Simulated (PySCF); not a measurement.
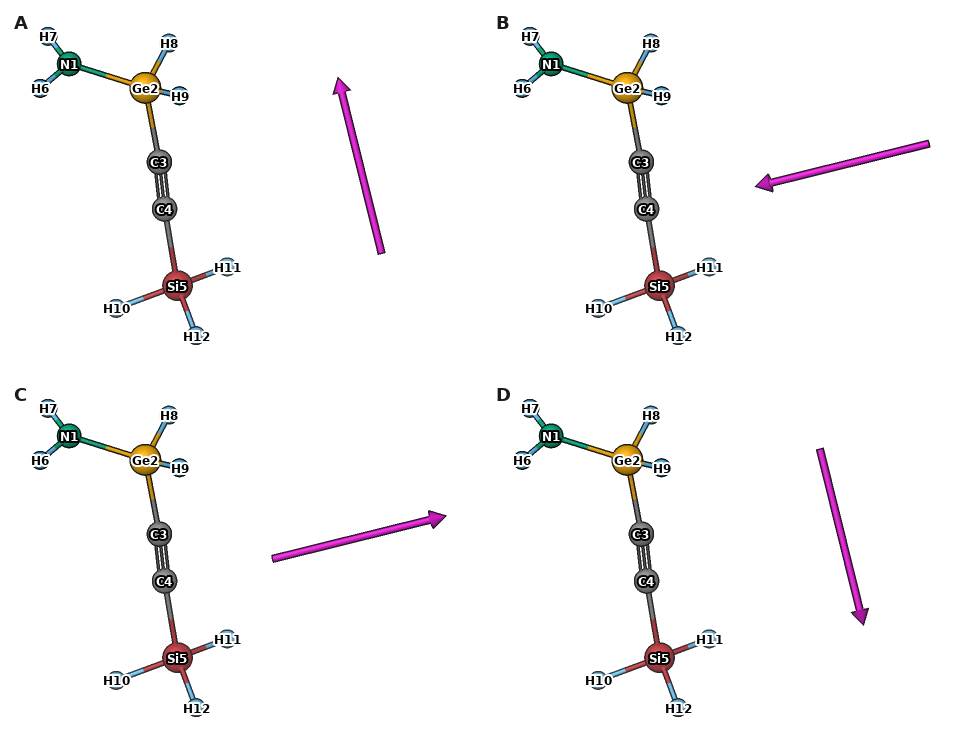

The same molecule four times, each with an arrow. Geometry: a frame of a GFN2-xTB molecular-dynamics simulation, not a minimum. Level of theory: PBE0/pcSseg-1, gas phase (PySCF 2.14.0).

> Which arrow points along the dipole moment, from the negative to the positive end?

B. The dipole moment is 1.16 D; it points from the side of H9 to the side of H10 (the outermost atoms at the two ends).

Cost: the PBE0/pcSseg-1 NMR shielding run behind this (12 atoms in its input) needed 34 s on one thread (processor not recorded).
